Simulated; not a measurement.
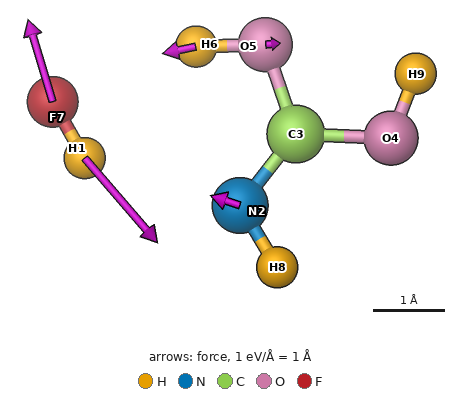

Starting geometry of CH4FNO2 with the computed forces as purple arrows. A ball-and-stick model, seen face on.

The run was meant to prepare an end point of a later path (reaction) calculation, from a guessed geometry; whether the relaxed structure still is that end point isn't judged here.

These are results of RKS PBE-D4/def2-SVP, not measurements.

Input file:
```yaml
crystal:
  periodic: [false, false, false]
  atoms:
    - { symbol: H, position_ang: [0.211133, -1.542973, 1.721349] }
    - { symbol: "N", position_ang: [0.355541, -0.89237, -0.484993] }
    - { symbol: C, position_ang: [-0.005054, 0.32834, -0.618392] }
    - { symbol: O, position_ang: [-0.028427, 1.006928, -1.784163] }
    - { symbol: O, position_ang: [-0.411938, 1.094796, 0.410429] }
    - { symbol: H, position_ang: [-0.371277, 0.548729, 1.220426] }
    - { symbol: F, position_ang: [-0.036537, -1.156773, 2.520779] }
    - { symbol: H, position_ang: [0.630084, -1.301041, -1.386223] }
    - { symbol: H, position_ang: [-0.343626, 1.914365, -1.599113] }
basis:
  gaussian: { orbitals: def2-SVP }
hamiltonian:
  xc: pbe
  dispersion: d4
relax:
  f_tol: 0.03
  max_steps: 50
```

Run as
```bash
dft run input.yaml --threads 2 --pin off --max-ram 3072MiB --backend cpu --events-out ev --progress --plain --runs-dir out
```

**Is this structure relaxed? If not, where do the atoms go?**

It isn't relaxed: the largest force vector, on H1, is 1.61 eV/Å. The final displacements follow the starting forces only in part (cosine between the two patterns 0.69). H1 moves most after the best rigid fit: 1.13 Å. Largest moves by element: H 1.13 Å, F 0.58 Å, C 0.19 Å, O 0.17 Å, N 0.16 Å. Near-neighbour distances that change, for instance: H1–N2 2.305 → 1.031 Å, H6–F7 2.171 → 0.981 Å, H1–F7 0.922 → 1.880 Å, O5–H6 0.978 → 1.568 Å. New bonds form: H1–N2 (2.30 → 1.03 Å), H6–F7 (2.17 → 0.98 Å). Bonds break: H1–F7 (0.92 → 1.88 Å), O5–H6 (0.98 → 1.57 Å). Among the angles between lasting bonds that change: N2–C3–O4 125.1° → 113.8°, C3–N2–H8 111.3° → 121.6°, O4–C3–O5 111.6° → 121.8°. After 20 accepted moves (22 points after the start) the energy has fallen by 24.9 kcal/mol. Largest force component: 1.5 eV/Å at the start, 0.012 eV/Å at the end. The line search rejected the trial steps at points 4, 17 of the run, counted from 0. The run took 42 s on 2 threads of Arm Neoverse V1, on a shared host, peak memory 0.14 GiB.
